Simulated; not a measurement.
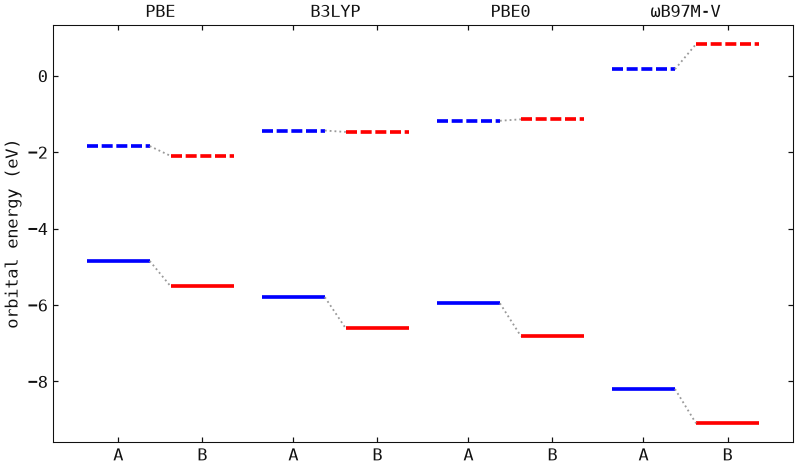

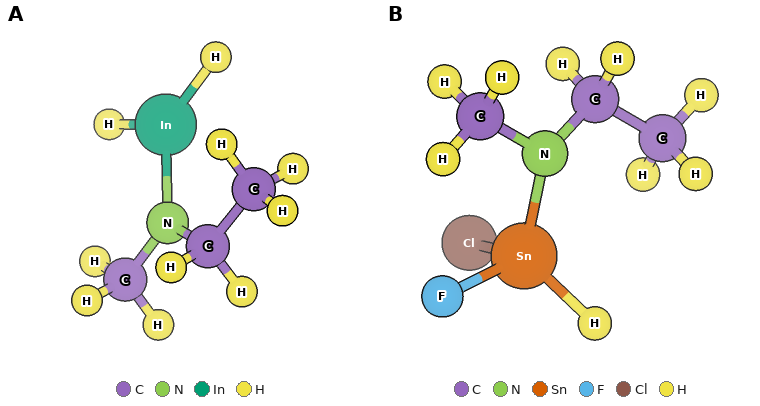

One change: A, C₃H₁₀InN (SMILES CC[N](C)[InH2]), becomes B, C₃H₉ClFNSn (SMILES CC[N](C)[Sn@@H]([F])[Cl]). InH₂ on N is replaced by SnHClF (bound through Sn). HOMO (solid) and LUMO (dashed) computed in def2-TZVPP at PBE0-D4/def2-TZVP geometries, both minima by their frequencies, gas phase. Empty levels above zero depend strongly on the basis.

Q: What does the change do to HOMO and LUMO?

A: PBE: the HOMO falls by 0.67 eV, the LUMO falls by 0.26 eV, and the separation goes from 3.01 to 3.41 eV. B3LYP: the HOMO falls by 0.82 eV, the LUMO falls by 0.04 eV, and the separation goes from 4.36 to 5.14 eV. PBE0: the HOMO falls by 0.86 eV, the LUMO rises by 0.04 eV, and the separation goes from 4.78 to 5.68 eV. ωB97M-V: the HOMO falls by 0.90 eV, the LUMO rises by 0.66 eV, and the separation goes from 8.37 to 9.92 eV.

Q: Do the functionals agree on the effect?

A: Not on every direction; the HOMO shift lies between −0.90 and −0.67 eV and the LUMO shift between −0.26 and 0.66 eV, while the separations themselves differ by up to 6.5 eV between functionals.

Caveats: core potentials past krypton; spin-orbit coupling is left out, and with In and Sn it can shift these values; one conformer of each flexible molecule.
